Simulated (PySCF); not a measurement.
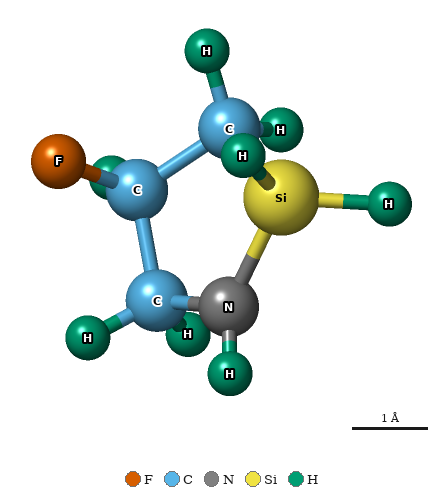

The input geometry (ball-and-stick view, seen at a tilt).

# Geometry relaxation of C$_{3}$H$_{8}$FNSi

The run: geometry relaxation of C$_{3}$H$_{8}$FNSi. Method and program: PBE0-D3(BJ)/def2-SVP geometry optimisation, gas phase (PySCF 2.14.0).

It belongs to a series of runs on one base structure; here: constitutional isomer.

Input file
```
{"job": {"xc": "PBE0", "basis": "def2-SVP", "d3": "d3bj", "grid": 1, "shake": 0.01, "kind": "geom"}, "charge": 0, "multiplicity": 1}
F     -1.260800     0.189780     1.620880
C     -1.177600     0.151860     0.233100
C     -0.602580    -1.204280    -0.149540
N      0.890620    -1.077620    -0.121140
Si     1.489270     0.495130     0.028040
C     -0.238110     1.262290    -0.231100
H     -2.188450     0.264670    -0.137990
H     -0.915170    -1.949370     0.569470
H     -0.935320    -1.482410    -1.122820
H      1.357070    -1.950830    -0.069600
H      2.417130     0.807900    -1.037180
H      2.059750     0.831420     1.358590
H     -0.453330     1.477550    -1.288520
H     -0.449630     2.168830     0.340060
```

The first line tells a small driver script what to run in PySCF; the rest is the geometry in Å.

Launched with:
```bash
OMP_NUM_THREADS=1 python <driver script> task.json out
```

The program's output
```
step   0  E = -562.52456486  max force = 0.042332
step   1  E = -562.52989175  max force = 0.011491
step   2  E = -562.53119108  max force = 0.003700
step   3  E = -562.53140291  max force = 0.001533
step   4  E = -562.53147470  max force = 0.001094
step   5  E = -562.53154022  max force = 0.000864
step   6  E = -562.53158818  max force = 0.000773
step   7  E = -562.53162227  max force = 0.000508
step   8  E = -562.53163861  max force = 0.000451
step   9  E = -562.53165122  max force = 0.000387
optimisation converged
```

Trajectory as extended XYZ (Å, eV, eV/Å), 10 frames, from step=0 to step=9
```
14
Properties=species:S:1:pos:R:3:forces:R:3 step=0 energy=-15307.07308
F    -1.2608    0.1898    1.6209    0.0654   0.1502  -0.0622
C    -1.1776    0.1519    0.2331    0.7386  -0.2733   0.6148
C    -0.6026   -1.2043   -0.1495    2.0843   0.9860   0.6866
N     0.8906   -1.0776   -0.1211   -2.1768  -0.6403  -0.0982
Si    1.4893    0.4951    0.0280   -0.7755   0.6557   0.3775
C    -0.2381    1.2623   -0.2311   -0.1199  -0.2474   0.0470
H    -2.1885    0.2647   -0.1380   -0.6612   0.1198  -0.2929
H    -0.9152   -1.9494    0.5695   -0.4373  -0.4168   0.4038
H    -0.9353   -1.4824   -1.1228   -0.5126  -0.4300  -1.2958
H     1.3571   -1.9508   -0.0696    0.6165  -0.7396   0.0557
H     2.4171    0.8079   -1.0372    0.7767   0.4058  -0.5587
H     2.0598    0.8314    1.3586    0.2313   0.1566   0.1125
H    -0.4533    1.4775   -1.2885    0.2078   0.0269  -0.1001
H    -0.4496    2.1688    0.3401   -0.0374   0.2464   0.1101
14
Properties=species:S:1:pos:R:3:forces:R:3 step=1 energy=-15307.21803
F    -1.4407    0.3054    1.3424   -0.0177   0.0457   0.1166
C    -1.2411    0.2452   -0.0233   -0.2933   0.0373  -0.1531
C    -0.6294   -1.1060   -0.3555   -0.2332  -0.4079   0.2175
N     0.7455   -1.0591    0.1049   -0.0374  -0.0030  -0.5909
Si    1.3928    0.5470    0.1125    0.3419   0.3702  -0.0290
C    -0.2504    1.3340   -0.4007   -0.0801   0.0535   0.2319
H    -2.2364    0.3754   -0.4959    0.1892  -0.0635  -0.0093
H    -1.1827   -1.8741    0.2123   -0.1109  -0.0055  -0.0898
H    -0.7933   -1.3327   -1.4409    0.2828   0.1323   0.2666
H     1.2467   -1.9369    0.1297   -0.0004   0.0555   0.0402
H     2.4696    0.9157   -0.8810   -0.0971  -0.2339   0.0469
H     1.9440    0.9348    1.4453   -0.0420   0.0403   0.0483
H    -0.2647    1.5066   -1.4864    0.0480  -0.0224  -0.0846
H    -0.5229    2.2774    0.0947    0.0502   0.0013  -0.0113
14
Properties=species:S:1:pos:R:3:forces:R:3 step=2 energy=-15307.25339
F    -1.4703    0.3177    1.3463   -0.0205  -0.0051  -0.0045
C    -1.2522    0.2424   -0.0184   -0.0106   0.0538  -0.0151
C    -0.6392   -1.1163   -0.3366   -0.0119   0.0619   0.0609
N     0.7440   -1.0424    0.0810    0.1120  -0.1902  -0.1876
Si    1.4034    0.5605    0.1111   -0.0268   0.1076   0.0152
C    -0.2529    1.3358   -0.3895   -0.0744  -0.0385   0.0733
H    -2.2334    0.3636   -0.5106    0.0332   0.0147  -0.0210
H    -1.1986   -1.8915    0.2163    0.0168   0.0259   0.0115
H    -0.7710   -1.3330   -1.4193    0.0026   0.0460   0.0405
H     1.2542   -1.9142    0.1016    0.0283   0.0009   0.0469
H     2.4792    0.8733   -0.8899   -0.0227  -0.0951   0.0000
H     1.9546    0.9521    1.4453   -0.0365   0.0302   0.0053
H    -0.2590    1.5015   -1.4787    0.0139  -0.0030  -0.0177
H    -0.5219    2.2831    0.0993   -0.0033  -0.0091  -0.0076
14
Properties=species:S:1:pos:R:3:forces:R:3 step=3 energy=-15307.25915
F    -1.4820    0.3252    1.3489   -0.0085   0.0011  -0.0236
C    -1.2541    0.2454   -0.0143    0.0788  -0.0369   0.0478
C    -0.6358   -1.1133   -0.3275   -0.0007   0.0029   0.0234
N     0.7549   -1.0489    0.0697    0.0032   0.0359  -0.0729
Si    1.4003    0.5613    0.1088   -0.0047  -0.0079   0.0484
C    -0.2572    1.3359   -0.3866    0.0207   0.0035   0.0009
H    -2.2293    0.3645   -0.5158   -0.0187  -0.0084  -0.0186
H    -1.1953   -1.8879    0.2247    0.0152   0.0040   0.0186
H    -0.7701   -1.3208   -1.4088   -0.0523  -0.0182  -0.0390
H     1.2705   -1.9176    0.0919   -0.0296   0.0029   0.0220
H     2.4768    0.8431   -0.8954    0.0197  -0.0092  -0.0138
H     1.9449    0.9648    1.4426   -0.0213   0.0282  -0.0023
H    -0.2608    1.4959   -1.4777   -0.0053   0.0004   0.0120
H    -0.5256    2.2852    0.0975    0.0036   0.0017  -0.0027
14
Properties=species:S:1:pos:R:3:forces:R:3 step=4 energy=-15307.26111
F    -1.4780    0.3290    1.3500   -0.0031  -0.0003  -0.0058
C    -1.2510    0.2449   -0.0128    0.0124  -0.0151   0.0240
C    -0.6372   -1.1148   -0.3248    0.0117   0.0253   0.0181
N     0.7563   -1.0475    0.0592    0.0263   0.0199  -0.0563
Si    1.4014    0.5629    0.1075   -0.0149  -0.0309   0.0222
C    -0.2555    1.3353   -0.3891    0.0194   0.0072  -0.0174
H    -2.2270    0.3614   -0.5142   -0.0143   0.0076  -0.0078
H    -1.1912   -1.8860    0.2371    0.0044   0.0007   0.0171
H    -0.7856   -1.3255   -1.4042   -0.0218  -0.0274  -0.0211
H     1.2706   -1.9165    0.0873   -0.0165  -0.0065   0.0211
H     2.4836    0.8341   -0.8938    0.0159   0.0096   0.0014
H     1.9342    0.9768    1.4429   -0.0082   0.0087  -0.0008
H    -0.2599    1.4932   -1.4803   -0.0115  -0.0010   0.0061
H    -0.5236    2.2854    0.0934    0.0002   0.0022  -0.0007
14
Properties=species:S:1:pos:R:3:forces:R:3 step=5 energy=-15307.26289
F    -1.4684    0.3400    1.3513    0.0015  -0.0057   0.0140
C    -1.2473    0.2463   -0.0115   -0.0343   0.0076  -0.0162
C    -0.6394   -1.1166   -0.3185   -0.0046   0.0147   0.0068
N     0.7601   -1.0471    0.0408    0.0295   0.0120  -0.0444
Si    1.4030    0.5634    0.1029   -0.0188  -0.0271  -0.0098
C    -0.2528    1.3344   -0.3980    0.0143   0.0040  -0.0187
H    -2.2262    0.3608   -0.5095    0.0075   0.0108   0.0063
H    -1.1838   -1.8793    0.2643   -0.0070  -0.0001   0.0093
H    -0.8104   -1.3421   -1.3929    0.0126  -0.0162   0.0172
H     1.2699   -1.9179    0.0820   -0.0026  -0.0067   0.0204
H     2.4966    0.8279   -0.8885    0.0031   0.0203   0.0169
H     1.9165    0.9883    1.4425    0.0069  -0.0110   0.0037
H    -0.2611    1.4887   -1.4893   -0.0111  -0.0065  -0.0037
H    -0.5197    2.2859    0.0824    0.0028   0.0039  -0.0017
14
Properties=species:S:1:pos:R:3:forces:R:3 step=6 energy=-15307.26419
F    -1.4563    0.3551    1.3521    0.0019  -0.0026   0.0225
C    -1.2440    0.2494   -0.0112   -0.0397   0.0171  -0.0335
C    -0.6425   -1.1185   -0.3087   -0.0159  -0.0048  -0.0051
N     0.7641   -1.0471    0.0210    0.0162   0.0008  -0.0323
Si    1.4040    0.5631    0.0961   -0.0106  -0.0102  -0.0191
C    -0.2497    1.3330   -0.4117    0.0007   0.0022  -0.0049
H    -2.2260    0.3626   -0.5041    0.0137   0.0078   0.0112
H    -1.1773   -1.8692    0.2985   -0.0085   0.0023   0.0026
H    -0.8356   -1.3644   -1.3753    0.0267  -0.0025   0.0304
H     1.2685   -1.9199    0.0796    0.0068  -0.0033   0.0201
H     2.5101    0.8276   -0.8813   -0.0047   0.0192   0.0169
H     1.8992    0.9930    1.4413    0.0136  -0.0188   0.0050
H    -0.2634    1.4812   -1.5036   -0.0046  -0.0126  -0.0072
H    -0.5141    2.2871    0.0652    0.0043   0.0056  -0.0066
14
Properties=species:S:1:pos:R:3:forces:R:3 step=7 energy=-15307.26512
F    -1.4449    0.3733    1.3522    0.0014  -0.0012   0.0138
C    -1.2417    0.2537   -0.0119   -0.0184   0.0152  -0.0261
C    -0.6463   -1.1202   -0.2970   -0.0132  -0.0143  -0.0077
N     0.7670   -1.0475    0.0042   -0.0030  -0.0082  -0.0188
Si    1.4044    0.5623    0.0887    0.0016   0.0066  -0.0105
C    -0.2467    1.3310   -0.4278   -0.0117   0.0026   0.0151
H    -2.2263    0.3657   -0.4992    0.0078   0.0021   0.0086
H    -1.1727   -1.8574    0.3339   -0.0039   0.0025  -0.0011
H    -0.8569   -1.3877   -1.3545    0.0189   0.0080   0.0201
H     1.2667   -1.9215    0.0828    0.0081   0.0010   0.0188
H     2.5211    0.8309   -0.8745   -0.0068   0.0100   0.0058
H     1.8861    0.9915    1.4396    0.0110  -0.0147   0.0024
H    -0.2651    1.4692   -1.5209    0.0054  -0.0150  -0.0076
H    -0.5076    2.2895    0.0424    0.0027   0.0054  -0.0127
14
Properties=species:S:1:pos:R:3:forces:R:3 step=8 energy=-15307.26557
F    -1.4404    0.3850    1.3514    0.0013   0.0006   0.0011
C    -1.2413    0.2567   -0.0130    0.0027   0.0060  -0.0076
C    -0.6488   -1.1208   -0.2894   -0.0035  -0.0087  -0.0044
N     0.7674   -1.0477   -0.0005   -0.0083  -0.0094  -0.0102
Si    1.4045    0.5618    0.0850    0.0059   0.0101   0.0010
C    -0.2451    1.3293   -0.4379   -0.0145   0.0020   0.0232
H    -2.2268    0.3678   -0.4978   -0.0003  -0.0004   0.0035
H    -1.1724   -1.8502    0.3528    0.0007   0.0008  -0.0022
H    -0.8652   -1.3996   -1.3420    0.0041   0.0081   0.0030
H     1.2650   -1.9216    0.0920    0.0026   0.0029   0.0166
H     2.5247    0.8337   -0.8725   -0.0048   0.0015  -0.0040
H     1.8832    0.9884    1.4380    0.0046  -0.0055  -0.0003
H    -0.2638    1.4575   -1.5322    0.0102  -0.0122  -0.0055
H    -0.5040    2.2924    0.0242   -0.0006   0.0040  -0.0143
14
Properties=species:S:1:pos:R:3:forces:R:3 step=9 energy=-15307.26591
F    -1.4385    0.3960    1.3498    0.0019   0.0012  -0.0100
C    -1.2413    0.2595   -0.0145    0.0156  -0.0038   0.0098
C    -0.6508   -1.1209   -0.2826    0.0052   0.0009   0.0022
N     0.7666   -1.0477    0.0013   -0.0055  -0.0048  -0.0039
Si    1.4045    0.5617    0.0828    0.0066   0.0073   0.0101
C    -0.2438    1.3272   -0.4470   -0.0099   0.0021   0.0199
H    -2.2271    0.3694   -0.4983   -0.0070  -0.0016  -0.0009
H    -1.1740   -1.8443    0.3667    0.0030  -0.0025  -0.0026
H    -0.8687   -1.4075   -1.3321   -0.0086   0.0045  -0.0113
H     1.2624   -1.9209    0.1085   -0.0045   0.0028   0.0133
H     2.5253    0.8344   -0.8732   -0.0017  -0.0052  -0.0098
H     1.8840    0.9873    1.4361   -0.0019   0.0037  -0.0024
H    -0.2597    1.4424   -1.5430    0.0105  -0.0062  -0.0025
H    -0.5016    2.2960    0.0034   -0.0037   0.0017  -0.0120
```

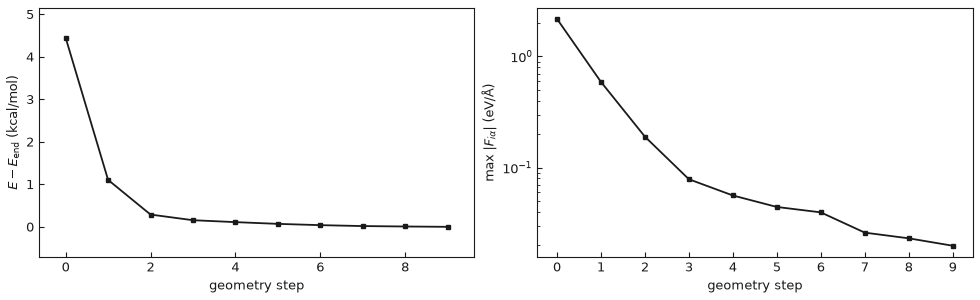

Progress of the relaxation, step by step (steps are counted from 0).

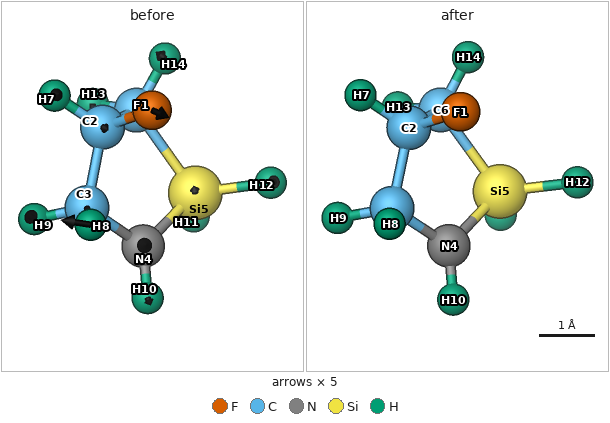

Before (left) and after (right) the relaxation, at one scale (ball-and-stick view, seen at a tilt). The black arrows give the displacements, magnified 5 times. The energy falls by 4.45 kcal/mol in 9 geometry steps. The largest force component goes from 2.2 to 0.02 eV/Å. The largest move after the best rigid fit is that of H8, 0.12 Å. Largest moves by element: H 0.12 Å, N 0.09 Å, F 0.07 Å, C 0.03 Å, Si 0.03 Å. Among the contacts that change: C3–N4 1.499 → 1.447 Å, Si5–H11 1.447 → 1.498 Å, C3–H9 1.066 → 1.110 Å, N4–Si5 1.689 → 1.733 Å. Among the angles that change: H11–Si5–H12 111.3° → 106.6°, C3–N4–H10 113.3° → 117.2°, Si5–C6–H13 112.7° → 109.5°. (Atoms are counted from 1 in the order of the input.)

Summary

| quantity | value |
| --- | --- |
| outcome | converged |
| total energy | −562.531651 hartree |
| dipole moment | 1.90 D |
| point group | C1 |
| hardware | 1 CPU thread, shared host |
| wall time | 69 s |
| peak memory | 0.52 GiB |

Hardware: one thread of Arm Neoverse V1. The machine was shared with other jobs.
